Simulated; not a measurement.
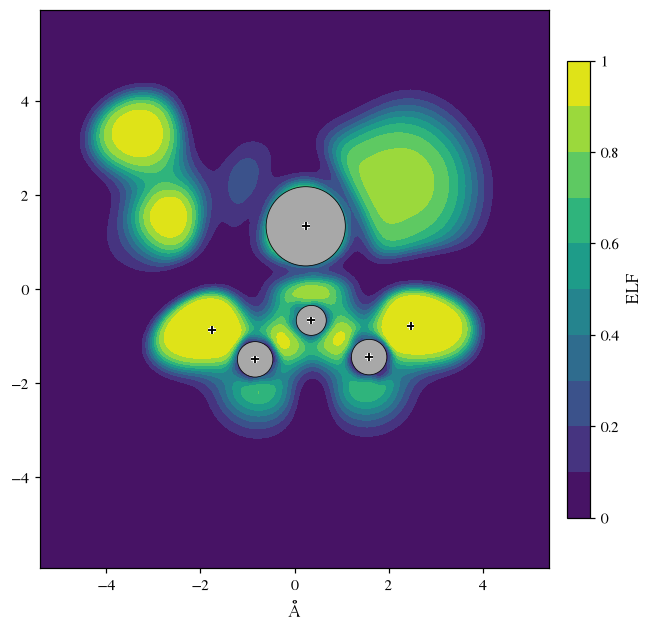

The electron localisation function on a plane through atoms (crosses mark nuclei in the plane; grey discs cover the cores).

These are results of an electronic-structure code, RKS PBE0-D4/def2-TZVP, not measurements.

Candidates:
A. C₈H₁₈GeN₂
B. C₈H₁₄OSn
C. C₆H₁₈N₃STa

> Which candidate gave the map?

Candidate C: C₆H₁₈N₃STa on the plane of atoms N12, C13 and H16, which holds Ta, N, C and H. C–N (1.45 Å): the ELF peaks at about 0.90 between the atoms (a covalent bond). Ta–N (2.00 Å): the ELF peaks at about 0.90 in the valence shell of N, 0.6 Å from its nucleus, and is about 0.30 at the midpoint.

Cost: 3 timed runs behind this (PBE0-D4/def2-TZVP single point) needed 3.7 to 11 s of wall time each, on one NVIDIA H100 GPU, with 2 threads of AMD EPYC 7R13. Shared hosts and GPUs; development build.
